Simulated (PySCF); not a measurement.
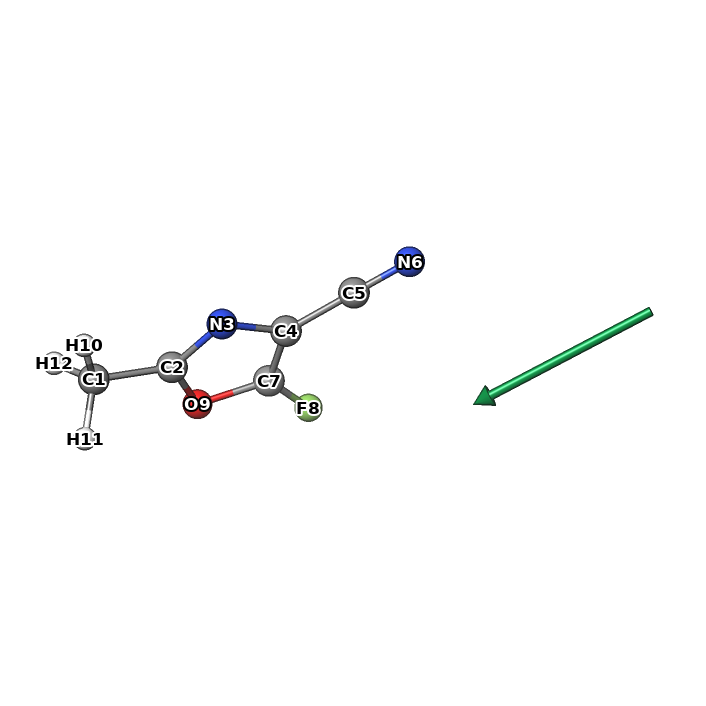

The arrow beside the molecule shows the direction of the dipole moment, from the negative to the positive end (its length means nothing). The computed structure is the end point of a GFN2-xTB optimisation. No frequency run is at hand to confirm it as a minimum. Properties computed with CAM-B3LYP/def2-SVPD, gas phase (PySCF 2.14.0).

Q: How large is the dipole moment?

A: 5.44 D; it points from the side of N6 to the side of H11, H12 (the outermost atoms at the two ends).

The TDDFT CAM-B3LYP/def2-SVPD run behind this (12 atoms in its input) took 1.9 min (wall time) on one thread of Intel Xeon at 2.7 GHz, with a peak memory of 0.98 GiB. The host was shared with other jobs, which can slow a run.
